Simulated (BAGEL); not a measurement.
# MgBr (SMILES [Mg][Br]) at UHF/STO-3G (density fitting with qzvpp-jkfit)

Aim: the vertical ionisation energy of MgBr at UHF/STO-3G (density fitting with qzvpp-jkfit), from 2 runs. 

Program for the calculation: BAGEL 1.2.2.

14 further runs of the same task are left out: 4 that didn't finish, 10 set aside as unsound or not needed.

**1. Starting point**

MgBr: 2 atoms, total charge 0, spin state doublet. SMILES: `[Mg][Br]`. The coordinates come from a PBE0-D4/def2-TZVP relaxation.

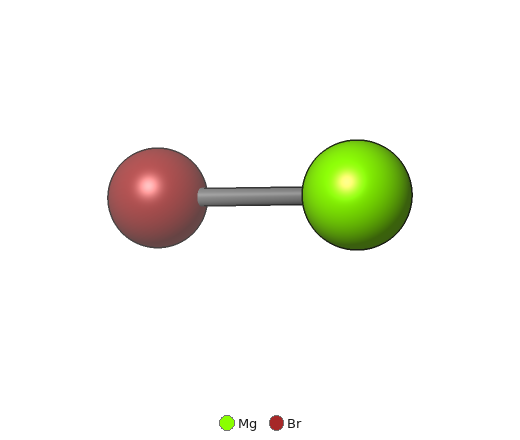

Viewed from a chosen angle; magnesium green, bromine red.

**2. A single-point energy at UHF/STO-3G (density fitting with qzvpp-jkfit)**

Contents of input.json:

```json
{ "bagel": [

{
  "title": "molecule",
  "basis": "sto-3g",
  "df_basis": "qzvpp-jkfit",
  "angstrom": true,
  "geometry": [
    { "atom": "Mg", "xyz": [   -0.994600,    0.306400,   -0.519100 ] },
    { "atom": "Br", "xyz": [    1.024100,   -0.366500,    0.523200 ] }
  ]
},
{
  "title": "uhf",
  "charge": 0,
  "nopen": 1
},
{
  "title": "print",
  "file": "orbitals.molden",
  "orbitals": true
}

]}
```

Started as:

```console
$ BAGEL_NUM_THREADS=1 BAGEL input.json > input.out
```

Standard output:

```text
* using 1 threads per process

  ===============================================================
  ===============================================================

  *** Geometry ***

  { "atom" : "Mg", "xyz" : [     -1.879522,      0.579012,     -0.980957 ] },
  { "atom" : "Br", "xyz" : [      1.935269,     -0.692585,      0.988705 ] },

  Number of auxiliary basis functions:      378

  Since a DF basis is specified, we compute 2- and 3-index integrals:
    o Being stored without compression. Storage requirement is 0.002 GB

  Number of basis functions:       27
  Number of electrons      :       47

    * METHOD: MOLECULE                             0.08

  *** Open-shell HF ***

  === Nuclear Repulsion ===
    93.7996729236

      * DIIS with orbital gradients will be used.

  === UHF iteration (sto-3g) ===
      0      -2741.76713463          0.01517803           0.03
      1      -2741.79769558          0.00352094           0.03
      2      -2741.80121899          0.00124521           0.03
      3      -2741.80200973          0.00039676           0.03
      4      -2741.80210087          0.00005082           0.03
      5      -2741.80210328          0.00002201           0.03
      6      -2741.80210388          0.00000165           0.03
      7      -2741.80210388          0.00000038           0.03
      8      -2741.80210388          0.00000008           0.03
      9      -2741.80210388          0.00000001           0.03
     10      -2741.80210388          0.00000000           0.03
    * SCF iteration converged.

    * S^2 (UHF) is 0.7515

    * Permanent dipole moment:
           (    2.162971,    -0.720990,     1.116790) a.u.

    * METHOD: UHF                                  0.36

    * METHOD: PRINT                                0.00

  ===============================================================
```

It took 0.6 s on 1 thread of Arm Neoverse V2, shared host.

**3. The singlet cation**

Contents of calc.json:

```json
{ "bagel": [

{
  "title": "molecule",
  "basis": "sto-3g",
  "df_basis": "qzvpp-jkfit",
  "angstrom": true,
  "geometry": [
    { "atom": "Mg", "xyz": [   -0.994600,    0.306400,   -0.519100 ] },
    { "atom": "Br", "xyz": [    1.024100,   -0.366500,    0.523200 ] }
  ]
},
{
  "title": "hf",
  "charge": 1
},
{
  "title": "print",
  "file": "orbitals.molden",
  "orbitals": true
}

]}
```

Started as:

```console
$ BAGEL_NUM_THREADS=1 BAGEL calc.json > calc.out
```

Standard output:

```text
* using 1 threads per process

  ===============================================================
  ===============================================================

  *** Geometry ***

  { "atom" : "Mg", "xyz" : [     -1.879522,      0.579012,     -0.980957 ] },
  { "atom" : "Br", "xyz" : [      1.935269,     -0.692585,      0.988705 ] },

  Number of auxiliary basis functions:      378

  Since a DF basis is specified, we compute 2- and 3-index integrals:
    o Being stored without compression. Storage requirement is 0.002 GB

  Number of basis functions:       27
  Number of electrons      :       47

    * METHOD: MOLECULE                             0.08

  *** RHF ***

  === Nuclear Repulsion ===
    93.7996729236

      * DIIS with orbital gradients will be used.

  === RHF iteration (sto-3g) ===
      0      -2741.63109325          0.01403799           0.01
      1      -2741.68006422          0.00280057           0.01
      2      -2741.68108498          0.00033168           0.01
      3      -2741.68113132          0.00004918           0.01
      4      -2741.68113255          0.00000636           0.01
      5      -2741.68113257          0.00000150           0.01
      6      -2741.68113257          0.00000026           0.01
      7      -2741.68113257          0.00000004           0.01
      8      -2741.68113257          0.00000000           0.01
    * SCF iteration converged.

    * Permanent dipole moment:
           (    4.514585,    -1.504862,     2.330981) a.u.

    * METHOD: HF                                   0.19

    * METHOD: PRINT                                0.00

  ===============================================================
```

Wall time 0.44 s (1 thread of Arm Neoverse V2, shared host).

**4. What came out**

Level: UHF/STO-3G (density fitting with qzvpp-jkfit).

| quantity | value |
| --- | --- |
| doublet MgBr: total energy | -2741.80210 Eh |
| doublet MgBr: dipole moment | 6.45 D |
| doublet MgBr: ⟨S²⟩ | 0.751 |
| singlet cation: total energy | -2741.68113 Eh |
| singlet cation: HOMO energy | -12.56 eV |
| singlet cation: LUMO energy | -2.85 eV |
| singlet cation: HOMO–LUMO gap | 9.72 eV |
| vertical ionisation energy (to the singlet cation) | 3.292 eV |

In words: Removing an electron at fixed nuclei costs 3.29 eV (76 kcal/mol). Only the singlet of the ionised species was computed; a triplet could lie lower. In a minimal basis such a difference can be off by several eV, whatever the method.
